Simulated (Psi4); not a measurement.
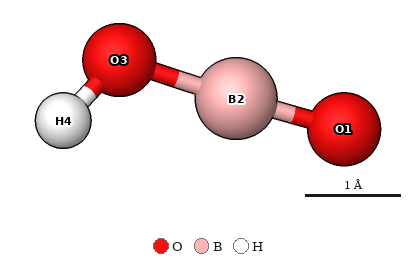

**Figure 1.** The structure (ball-and-stick view, seen at a tilt; atoms are numbered from 1 in the order of the input).

# Run report: BHO₂, single-point calculation

System: BHO₂, SMILES O=BO.
Method: B2PLYP/def2-TZVP, RKS (Psi4 1.11).

The geometry comes from this level: PBE0-D4/def2-TZVP.

## Input file (job.in)
```
memory 1.6 GB

molecule {
  0 1
  O     -1.555100     0.523500     0.428500
  B     -0.423900     0.132000     0.248600
  O      0.816700    -0.302000     0.108600
  H      1.162300    -0.353500    -0.785700
  symmetry c1
}

set globals {
  reference rks
  puream true
  scf_type df
  dft_radial_points 99
  dft_spherical_points 590
  num_frozen_docc 3
  df_basis_scf def2-universal-jfit
}

energy("b2plyp/def2-TZVP")
```

Machine: 1 thread of Intel Xeon (Sapphire Rapids), 16 GiB of memory available, shared host.

Launch command:
```bash
psi4 -i job.in -o job.out -n 1
```

## Log
```
Psi4 1.11 release

   => Loading Basis Set <=

    Name: DEF2-TZVP
    Role: ORBITAL
    Keyword: BASIS

         ---------------------------------------------------------
                                   SCF
                              RKS Reference
                        1 Threads,   1525 MiB Core
         ---------------------------------------------------------

  ==> Geometry <==

    Molecular point group: c1
    Full point group: C1

    Geometry (in Angstrom), charge = 0, multiplicity = 1:

       Center              X                  Y                   Z               Mass
    ------------   -----------------  -----------------  -----------------  -----------------
         O           -1.207289231193     0.418065864451     0.189084827602    15.994914619570
         B           -0.076089231193     0.026565864451     0.009184827602    11.009305360000
         O            1.164510768807    -0.407434135549    -0.130815172398    15.994914619570
         H            1.510110768807    -0.458934135549    -1.025115172398     1.007825032230

  Running in c1 symmetry.

  Rotational constants: A =     25.46246  B =      0.31057  C =      0.30682 [cm^-1]
  Rotational constants: A = 763345.42928  B =   9310.56247  C =   9198.36950 [MHz]
  Nuclear repulsion =   54.005576575383920

  Charge       = 0
  Multiplicity = 1
  Electrons    = 22
  Nalpha       = 11
  Nbeta        = 11

  ==> Algorithm <==

  SCF Algorithm Type is DF.
  DIIS enabled.
  MOM disabled.
  Fractional occupation disabled.
  Guess Type is SAD.
  Energy threshold   = 1.00e-06
  Density threshold  = 1.00e-06
  Integral threshold = 1.00e-12

  ==> Primary Basis <==

  Basis Set: DEF2-TZVP
    Blend: DEF2-TZVP
    Number of shells: 37
    Number of basis functions: 99
    Number of Cartesian functions: 114
    Spherical Harmonics?: true
    Max angular momentum: 3

  ==> DFT Potential <==

   => LibXC <=

    Version 7.1.2

   => Composite Functional: B2PLYP <=

    B2PLYP Double Hybrid Exchange-Correlation Functional

    Deriv               =              1
    GGA                 =           TRUE
    Meta                =          FALSE

    Exchange Hybrid     =           TRUE
    MP2 Hybrid          =           TRUE

   => Exchange Functionals <=

    0.4700     XC_GGA_X_B88

   => Exact (HF) Exchange <=

    0.5300               HF

   => Correlation Functionals <=

    0.7300     XC_GGA_C_LYP

   => MP2 Correlation <=

    0.2700       MP2

   => LibXC Density Thresholds  <==

    XC_GGA_C_LYP:  1.00E-14
    XC_GGA_X_B88:  1.00E-15

   => Molecular Quadrature <=

    Radial Scheme          =       TREUTLER
    Pruning Scheme         =           NONE
    Nuclear Scheme         =       TREUTLER

    Blocking Scheme        =         OCTREE
    BS radius alpha        =              1
    Pruning alpha          =              1
    Radial Points          =             99
    Spherical Points       =            590
    Total Points           =         226588
    Total Blocks           =           1684
    Max Points             =            256
    Max Functions          =             98
    Weights Tolerance      =       1.00E-15

   => Loading Basis Set <=

    Name: DEF2-UNIVERSAL-JFIT
    Role: JKFIT
    Keyword: DF_BASIS_SCF

  ==> Integral Setup <==

  DFHelper Memory: AOs need 0.014 GiB; user supplied 0.586 GiB.
  SCF_SUBTYPE=INCORE selected. In-core MEM_DF algorithm will be used.
  Using in-core AOs.

  ==> MemDFJK: Density-Fitted J/K Matrices <==

    J tasked:                   Yes
    K tasked:                   Yes
    wK tasked:                   No
    Memory [MiB]:               600
    Algorithm:                 Core
    Schwarz Cutoff:           1E-12
    Mask sparsity (%):       0.6938
    Fitting Condition:        1E-10

   => Auxiliary Basis Set <=

  Basis Set: DEF2-UNIVERSAL-JFIT
    Blend: DEF2-UNIVERSAL-JFIT
    Number of shells: 50
    Number of basis functions: 158
    Number of Cartesian functions: 195
    Spherical Harmonics?: true
    Max angular momentum: 4

  Cached 100.0% of DFT collocation blocks in 0.531 [GiB].

  Minimum eigenvalue in the overlap matrix is 1.4330420437E-04.
  Reciprocal condition number of the overlap matrix is 2.4500503996E-05.
    Using symmetric orthogonalization.

  ==> Pre-Iterations <==

  SCF Guess: Superposition of Atomic Densities via on-the-fly atomic UHF (no occupation information).

   -------------------------
    Irrep   Nso     Nmo
   -------------------------
     A         99      99
   -------------------------
    Total      99      99
   -------------------------

  ==> Iterations <==

                           Total Energy        Delta E     RMS |[F,P]|

   @DF-RKS iter SAD:  -174.84578124062847   -1.74846e+02   0.00000e+00
   @DF-RKS iter   1:  -175.52169816603663   -6.75917e-01   8.40469e-03 DIIS/ADIIS
   @DF-RKS iter   2:  -175.33691123998912    1.84787e-01   1.09225e-02 DIIS/ADIIS
   @DF-RKS iter   3:  -175.75668918526551   -4.19778e-01   1.43569e-03 DIIS/ADIIS
   @DF-RKS iter   4:  -175.76358929958263   -6.90011e-03   4.28607e-04 DIIS/ADIIS
   @DF-RKS iter   5:  -175.76415428311739   -5.64984e-04   6.62013e-05 DIIS
   @DF-RKS iter   6:  -175.76417231265779   -1.80295e-05   1.40604e-05 DIIS
   @DF-RKS iter   7:  -175.76417327077817   -9.58120e-07   1.47050e-06 DIIS
   @DF-RKS iter   8:  -175.76417329601762   -2.52394e-08   3.49593e-07 DIIS
  Energy and wave function converged.

  ==> Post-Iterations <==

   Electrons on quadrature grid:
      Ntotal   =   22.0000000400 ; deviation = 4.000e-08

    Orbital Energies [Eh]
    ---------------------

    Doubly Occupied:

       1A    -19.805622     2A    -19.709113     3A     -7.170074
       4A     -1.238499     5A     -1.116498     6A     -0.708929
       7A     -0.548635     8A     -0.515337     9A     -0.494161
      10A     -0.408502    11A     -0.399707

    Virtual:

      12A      0.012791    13A      0.093681    14A      0.096339
      15A      0.104888    16A      0.164608    17A      0.203441
      18A      0.213309    19A      0.284797    20A      0.389011
      21A      0.423338    22A      0.438631    23A      0.472834
      24A      0.487538    25A      0.516663    26A      0.595619
      27A      0.644879    28A      0.661292    29A      0.707184
      30A      0.777304    31A      0.794463    32A      0.801002
      33A      0.865863    34A      0.945890    35A      0.947333
      36A      1.045511    37A      1.126299    38A      1.272610
      39A      1.431502    40A      1.507475    41A      1.595547
      42A      1.640827    43A      1.689198    44A      1.737002
      45A      1.763329    46A      1.773615    47A      1.806800
      48A      1.833302    49A      1.919143    50A      1.920041
      51A      2.015064    52A      2.106471    53A      2.133739
      54A      2.187143    55A      2.268025    56A      2.393043
      57A      2.430146    58A      2.525229    59A      2.546292
      60A      2.649132    61A      2.649137    62A      2.673714
      63A      2.917371    64A      3.044957    65A      3.125667
      66A      3.208032    67A      3.240078    68A      3.335425
      69A      3.339692    70A      3.879511    71A      4.252564
      72A      4.482378    73A      5.292807    74A      5.334508
      75A      5.367848    76A      5.372152    77A      5.504509
      78A      5.637309    79A      5.733866    80A      5.766807
      81A      5.869569    82A      5.892407    83A      6.053053
      84A      6.059880    85A      6.399740    86A      6.551077
      87A      6.622235    88A      6.670366    89A      6.711216
      90A      6.798959    91A      6.830213    92A      6.992380
      93A      7.080356    94A      7.159916    95A      7.307049
      96A      7.448098    97A     17.077528    98A     44.270903
      99A     44.432324

    Final Occupation by Irrep:
              A
    DOCC [    11 ]
    NA   [    11 ]
    NB   [    11 ]

  @DF-RKS Final Energy:  -175.76417329601762

   => Energetics <=

    Nuclear Repulsion Energy =             54.0055765753839196
    One-Electron Energy =                -347.8387132801734651
    Two-Electron Energy =                 128.4490320991911858
    DFT Exchange-Correlation Energy =     -10.3800686904192840
    Empirical Dispersion Energy =           0.0000000000000000
    VV10 Nonlocal Energy =                  0.0000000000000000
    Total Energy =                       -175.7641732960176171

Computation Completed

Properties will be evaluated at   0.000000,   0.000000,   0.000000 [a0]

Properties computed using the SCF density matrix

 Multipole Moments:

 ------------------------------------------------------------------------------------
     Multipole            Electronic (a.u.)      Nuclear  (a.u.)        Total (a.u.)
 ------------------------------------------------------------------------------------

 L = 1.  Multiply by 2.5417464519 to convert [e a0] to [Debye]
 Dipole X            :         -0.2008250            1.4880401            1.2872151
 Dipole Y            :          0.0606627           -0.4555203           -0.3948577
 Dipole Z            :          0.1407169           -0.9694934           -0.8287765
 Magnitude           :                                                    1.5810457

 ------------------------------------------------------------------------------------

	total time  =          6 seconds =       0.10 minutes

   => Loading Basis Set <=

    Name: (DEF2-TZVP AUX)
    Role: RIFIT
    Keyword: DF_BASIS_MP2

	 --------------------------------------------------------
	                          DF-MP2
	      2nd-Order Density-Fitted Moller-Plesset Theory
	              RMP2 Wavefunction,   1 Threads

	 --------------------------------------------------------

   => Auxiliary Basis Set <=

  Basis Set: (DEF2-TZVP AUX)
    Blend: DEF2-TZVP-RI
    Number of shells: 73
    Number of basis functions: 243
    Number of Cartesian functions: 301
    Spherical Harmonics?: true
    Max angular momentum: 4

	 --------------------------------------------------------
	                 NBF =    99, NAUX =   243
	 --------------------------------------------------------
	   CLASS    FOCC     OCC    AOCC    AVIR     VIR    FVIR
	   PAIRS       3      11       8      88      88       0
	 --------------------------------------------------------

	-----------------------------------------------------------
	 ==================> DF-MP2 Energies <====================
	-----------------------------------------------------------
	 Reference Energy          =    -175.7641732960176171 [Eh]
	 Singles Energy            =      -0.0000000000000000 [Eh]
	 Same-Spin Energy          =      -0.1773989797578792 [Eh]
	 Opposite-Spin Energy      =      -0.4956803902219680 [Eh]
	 Correlation Energy        =      -0.6730793699798472 [Eh]
	 Total Energy              =    -176.4372526659974767 [Eh]
	-----------------------------------------------------------
	 ================> DF-SCS-MP2 Energies <==================
	-----------------------------------------------------------
	 SCS Same-Spin Scale       =       0.3333333333333333 [-]
	 SCS Opposite-Spin Scale   =       1.2000000000000000 [-]
	 SCS Same-Spin Energy      =      -0.0591329932526264 [Eh]
	 SCS Opposite-Spin Energy  =      -0.5948164682663616 [Eh]
	 SCS Correlation Energy    =      -0.6539494615189880 [Eh]
	 SCS Total Energy          =    -176.4181227575365938 [Eh]
	-----------------------------------------------------------

    B2PLYP Energy Summary
    ---------------------
    DFT Reference Energy                  =  -175.7641732960176171
    Scaled MP2 Correlation                =    -0.1817314298945588
    @Final double-hybrid DFT total energy =  -175.9459047259121860

	total time  =          1 seconds =       0.02 minutes

    Psi4 run time: 0:00:07.04
```

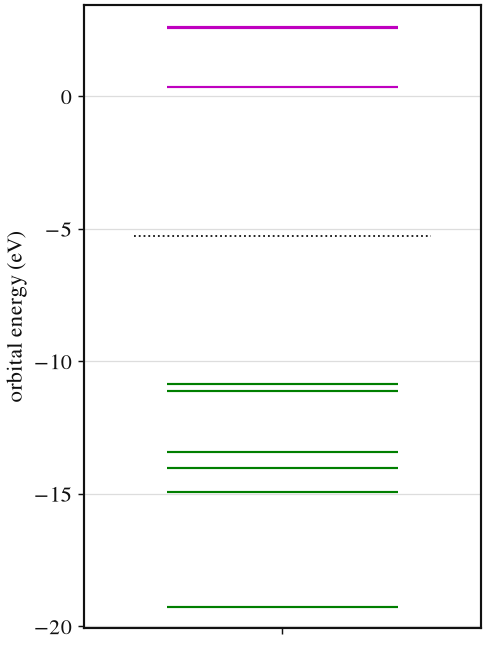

**Figure 2.** Orbital energies near the frontier; the dotted line parts filled from empty levels, and levels within 0.02 eV of each other stand side by side. Highest filled −10.88 eV, lowest empty 0.35 eV, 11.23 eV apart.

## Results in brief

- outcome: converged
- total energy: −175.945905 hartree
- SCF energy: −175.764173 hartree
- basis functions: 99
- HOMO: −10.88 eV
- LUMO: 0.35 eV
- wall time: 8.4 s
- peak memory: 0.77 GiB

## Notes

These settings are looser than, or depart from, a standard set-up, so the numbers are not reference values for this system. The record of the run, not the program, notes: Coulomb fitting set used for exchange.
